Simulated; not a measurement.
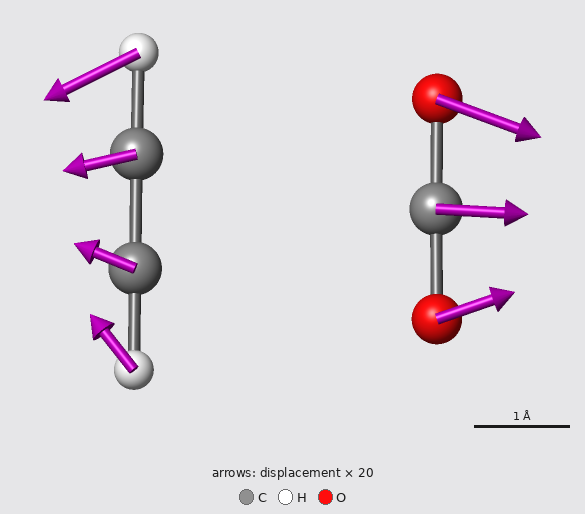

This is a relaxation of C$_{3}$H$_{2}$O$_{2}$. The starting structure is drawn; purple arrows show the displacements, magnified 20 times. The two geometries are superimposed by the best rigid fit.

Style: ball-and-stick. Shown at a tilt.

Level of theory: RKS PBE0-D4/def2-TZVP. Set-up: force threshold 0.005 eV/Å; at most 200 steps.

What did the optimiser do to the structure, and how much energy did it gain?

The energy falls by 6.95 kJ/mol in 7 geometry steps. Largest force component: 1.4 eV/Å at the start, 0.0025 eV/Å at the end. The largest move after the best rigid fit is that of an O atom, 0.059 Å. Largest moves by element: O 0.059 Å, H 0.056 Å, C 0.049 Å. Among the contacts that change: C–C 1.220 → 1.197 Å, C–O 1.174 → 1.157 Å, C–H 1.081 → 1.065 Å.

Limits of the set-up: the start holds two separate molecules, 3.2 Å apart at their closest, whose relative position is a soft coordinate.

Timing: the PBE0-D4/def2-TZVP relaxation behind this (7 atoms in its input) took 7.5 s of wall time on 4 threads of Intel Xeon 6975P-C. Command: `dft run in.yaml --threads 4 --pin off --events-out ev --progress --plain --max-ram 9574MiB`. The host was shared, and the program was a development build.
